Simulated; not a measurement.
## SrHfO3 (model cell, started as cubic perovskite with Hf in the octahedra), mode at q = (-0.5, -0.5, -0.5) of 175.8i cm⁻¹, pattern of space group no. 167: energy from the parent against largest atomic shift, fitted and tested on a withheld row

System: SrHfO3 (model cell, started as cubic perovskite with Hf in the octahedra), mode at q = (-0.5, -0.5, -0.5) of 175.8i cm⁻¹, pattern of space group no. 167, 2 Sr, 2 Hf and 6 O in the cell. Cell as run: a = 5.807, b = 5.807, c = 5.807 Å, angles 90.0, 60.0, 60.0°, 10 atoms. From the study “SrHfO3 (model cell, started as cubic perovskite with Hf in the octahedra): following an unstable mode”.

Method: DFT PBEsol, scalar-relativistic, plane waves, PAW; PAW set soft_1. Settings shared by all rows: cutoff 420 eV. Each path keeps the symmetry of its pattern, so a lower phase may lie along a pattern not tried. Spin-orbit coupling is left out, which can matter for the heavy elements here. The starting cell was built on a prototype and not taken from a measurement, so the phase need not exist.

Computed values, one withheld:

```
largest atomic shift (Å)  energy from the parent (meV/atom)
                       0                               0.00
                    0.04                              -0.87
                    0.08                              -3.40
                    0.14                              -9.87
                    0.22                             -21.48
                    0.32                             -34.32
                    0.45                             -29.19
                     0.6                                  ?
```

Q: What energy from the parent should the row at largest atomic shift = 0.6 Å hold? Fit a suitable law to the other rows.

**Law.** Measured from the parent, where it is zero, the energy is expanded in even powers of the amplitude, as for a mode whose two signs are alike. In symbols, E = c2 u² + c4 u⁴ + c6 u⁶, with energy from the parent in meV/atom.

**Fit.** Least squares on 6 rows gives c2 = -544.65, c4 = 2115.57 and c6 = -680.438.

```
largest atomic shift (Å)  computed      fit  computed − fit
                    0.04     -0.87   -0.866          -0.004
                    0.08     -3.40   -3.399          -0.001
                    0.14     -9.87   -9.868          -0.002
                    0.22    -21.48  -21.482           0.002
                    0.32    -34.32  -34.319          -0.001
                    0.45    -29.19  -29.190           0.000
```

The quadratic term is negative, so the parent is unstable along this mode; the fit's minimum lies at u = 0.371 Å, 36.7 meV/atom down.

**Prediction.** At largest atomic shift = 0.6 Å the law predicts 46.357 meV/atom. The computed value is 50.90 meV/atom, 4.543 above the prediction (9.8 % of it). The row lies beyond the fitted rows, so this is an extrapolation. The miss is 2100 times the rms residual of the fit, 0.002.

So the prediction fails: the law follows the fitted rows but not this one.

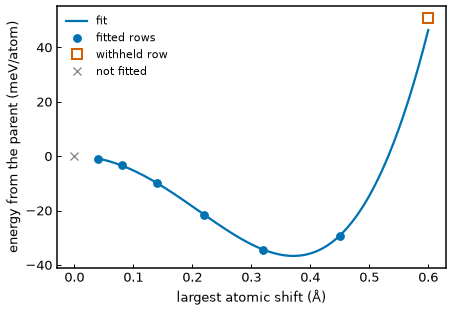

The rows, the fitted law and the withheld row.

Measured cost of this study's runs, whether or not they are used above (PBEsol, SrHfO3, cutoff 420 eV), all on 8 threads of Intel Xeon at 2.70GHz, shared host:

| run | atoms | k-mesh | q-mesh | runs | wall time |
| --- | --- | --- | --- | --- | --- |
| SCF | 5 | 4×4×4 | – | 1 | 1.3 s |
| cell relaxation | 5 | 6×6×6 | – | 1 | 4.7 s |
| cell relaxation | 5 | 8×8×8 | – | 1 | 4.8 s |
| DFPT phonons | 5 | 8×8×8 | – | 1 | 58 s |
| DFPT phonons | 5 | 8×8×8 | 4×4×4 | 1 | 11 min |
| SCF | 10 | 6×6×6 | – | 16 | 3 to 6.3 s each |
| cell relaxation | 10 | 6×6×6 | – | 2 | 8.9 to 38 s each |
| DFPT phonons | 10 | 6×6×6 | – | 1 | 6.1 min |

[Logs are printed without paths, hosts, clocks, repeated set-up lines and the standing remarks that a program may print on its own settings, such as how far it seeks lower states.]

[Hosts, paths, dates, database ids (printed as entryN), source tags and the programs' standing remarks are cut or masked in the printed files.]
